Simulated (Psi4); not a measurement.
# UPBE0/cc-pVDZ (Cholesky decomposition, cholesky tolerance 0.001, sweep point 6) run of AlNH2F (SMILES [NH2][Al][F])

What is the vertical doublet–quartet gap of AlNH2F at UPBE0/cc-pVDZ (Cholesky decomposition, cholesky tolerance 0.001, sweep point 6)? 

The results are computed with Psi4 1.11.

2 further runs of the same task are left out: 2 set aside as unsound or not needed.

## Step 1: The molecule

AlNH2F: 5 atoms, total charge 0, spin state doublet. As SMILES, `[NH2][Al][F]`. Geometry: relaxed at PBE0-D4/def2-TZVP. This is one conformer, not always the lowest.

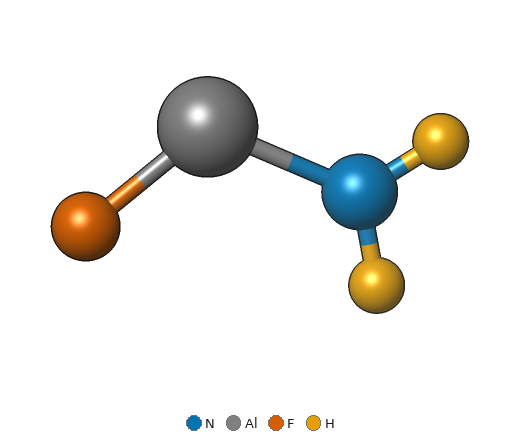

The structure, seen from a chosen angle (nitrogen blue, aluminium grey, fluorine orange, hydrogen amber).

## Step 2: The energy at UPBE0/cc-pVDZ (Cholesky decomposition, cholesky tolerance 0.001, sweep point 6)

input.inp

```
memory 1.6 GB

molecule m {
  0 2
  N     -0.384700     0.499000    -0.263800
  Al     0.632000    -0.282800     0.949500
  F      1.228700    -1.786800     0.590000
  H     -0.804300     1.408300    -0.162700
  H     -0.621700     0.088600    -1.154400
  symmetry c1
}

set basis cc-pVDZ
set reference uks
set puream true
set scf_type cd
set dft_radial_points 99
set dft_spherical_points 590
set cholesky_tolerance 0.001
set maxiter 150

energy("pbe0")
```

Command:

```console
$ psi4 -i input.inp -o input.out -n 1
```

input.out:

```text
[...]
  Running in c1 symmetry.
[...]
  Nuclear repulsion =   91.986394529846010
[...]
  Multiplicity = 2
[...]
  Nalpha       = 16
  Nbeta        = 15
[...]
    Number of basis functions: 56
[...]
   @UKS iter   1:  -397.69662531824946   -3.76859e-01   1.55839e-02 DIIS/ADIIS
[...]
   @UKS iter   9:  -398.01837027219563   -3.28866e-08   7.50507e-07 DIIS
[...]
   @S^2 Observed:                7.520714793E-01
[...]
    Orbital Energies [Eh]
    ---------------------
    Alpha Occupied:
       1A    -56.191575     2A    -24.732076     3A    -14.372933
       4A     -4.207745     5A     -2.738044     6A     -2.737564
       7A     -2.734674     8A     -1.162686     9A     -0.856805
      10A     -0.497219    11A     -0.475208    12A     -0.427012
      13A     -0.403979    14A     -0.399058    15A     -0.277600
      16A     -0.224650
    Alpha Virtual:
      17A     -0.018848    18A      0.042514    19A      0.049191
      20A      0.128739    21A      0.136670    22A      0.195082
      23A      0.224269    24A      0.284397    25A      0.290614
[...]
  @UKS Final Energy:  -398.01837027219563
   => Energetics <=
    Nuclear Repulsion Energy =             91.9863945298460095
    One-Electron Energy =                -735.7353958809912911
    Two-Electron Energy =                 273.4311958501376125
    DFT Exchange-Correlation Energy =     -27.7005647711879952
    Empirical Dispersion Energy =           0.0000000000000000
    VV10 Nonlocal Energy =                  0.0000000000000000
    Total Energy =                       -398.0183702721956251
[...]
 Multipole Moments:
 ------------------------------------------------------------------------------------
     Multipole            Electronic (a.u.)      Nuclear  (a.u.)        Total (a.u.)
 ------------------------------------------------------------------------------------
 L = 1.  Multiply by 2.5417464519 to convert [e a0] to [Debye]
 Dipole X            :          2.5952573           -3.0816253           -0.4863680
 Dipole Y            :         -2.5357885            3.3503810            0.8145925
 Dipole Z            :          2.5429058           -2.6717854           -0.1288796
 Magnitude           :                                                    0.9574574
[...]
```

Wall time 15 s (1 thread of Intel Xeon Platinum 8259CL at 2.50GHz (Skylake/Cascade Lake), shared host); peak memory 0.75 GiB.

## Step 3: The quartet at the same level

alfh2n.in

```
memory 1.6 GB

molecule m {
  0 4
  N     -0.384700     0.499000    -0.263800
  Al     0.632000    -0.282800     0.949500
  F      1.228700    -1.786800     0.590000
  H     -0.804300     1.408300    -0.162700
  H     -0.621700     0.088600    -1.154400
  units angstrom
  symmetry c1
}

set basis cc-pVDZ
set reference uks
set puream true
set scf_type cd
set dft_radial_points 99
set dft_spherical_points 590
set cholesky_tolerance 0.001
set maxiter 150

E = energy("pbe0")
```

Command:

```console
$ psi4 -n 1 alfh2n.in alfh2n.out
```

alfh2n.out:

```text
[...]
  Running in c1 symmetry.
[...]
  Nuclear repulsion =   91.986394529846010
[...]
  Multiplicity = 4
[...]
  Nalpha       = 17
  Nbeta        = 14
[...]
    Number of basis functions: 56
[...]
   @UKS iter   1:  -397.68571112049926   -3.65945e-01   1.03561e-02 DIIS/ADIIS
[...]
   @UKS iter   9:  -397.82305552538617   -1.95897e-08   3.96858e-07 DIIS
[...]
   @S^2 Observed:                3.753781963E+00
[...]
    Orbital Energies [Eh]
    ---------------------
    Alpha Occupied:
       1A    -56.165277     2A    -24.707072     3A    -14.551795
       4A     -4.186345     5A     -2.717111     6A     -2.715209
       7A     -2.714636     8A     -1.139827     9A     -1.032549
      10A     -0.641030    11A     -0.575986    12A     -0.489853
      13A     -0.429417    14A     -0.384593    15A     -0.380424
      16A     -0.221300    17A     -0.096470
    Alpha Virtual:
      18A     -0.008403    19A      0.034769    20A      0.055130
      21A      0.091123    22A      0.200142    23A      0.215505
      24A      0.275820    25A      0.280203    26A      0.283964
[...]
  @UKS Final Energy:  -397.82305552538617
   => Energetics <=
    Nuclear Repulsion Energy =             91.9863945298460095
    One-Electron Energy =                -734.6918529201655019
    Two-Electron Energy =                 272.5502007310569752
    DFT Exchange-Correlation Energy =     -27.6677978661236992
    Empirical Dispersion Energy =           0.0000000000000000
    VV10 Nonlocal Energy =                  0.0000000000000000
    Total Energy =                       -397.8230555253861667
[...]
 Multipole Moments:
 ------------------------------------------------------------------------------------
     Multipole            Electronic (a.u.)      Nuclear  (a.u.)        Total (a.u.)
 ------------------------------------------------------------------------------------
 L = 1.  Multiply by 2.5417464519 to convert [e a0] to [Debye]
 Dipole X            :          1.4633833           -3.0816253           -1.6182419
 Dipole Y            :         -1.7870469            3.3503810            1.5633341
 Dipole Z            :          1.0570694           -2.6717854           -1.6147160
 Magnitude           :                                                    2.7694816
[...]
```

Wall time 15 s (1 thread of Intel Xeon Platinum 8259CL at 2.50GHz (Skylake/Cascade Lake), shared host); peak memory 0.75 GiB.

## Step 4: Outcome

Level: UPBE0/cc-pVDZ (Cholesky decomposition, cholesky tolerance 0.001, sweep point 6).

| quantity | value |
| --- | --- |
| doublet: total energy | -398.01837 Eh |
| doublet: dipole moment | 2.43 D |
| doublet: HOMO energy (highest over α and β) | -6.11 eV |
| doublet: LUMO energy (lowest over α and β) | -2.46 eV |
| doublet: ⟨S²⟩ | 0.752 |
| quartet: total energy | -397.82306 Eh |
| quartet: dipole moment | 7.04 D |
| quartet: HOMO energy (highest over α and β) | -2.63 eV |
| quartet: ⟨S²⟩ | 3.754 |
| vertical energy of the quartet above the doublet | 5.315 eV |

**Reading.** At this shape the quartet lies 5.31 eV (123 kcal/mol) above the doublet.
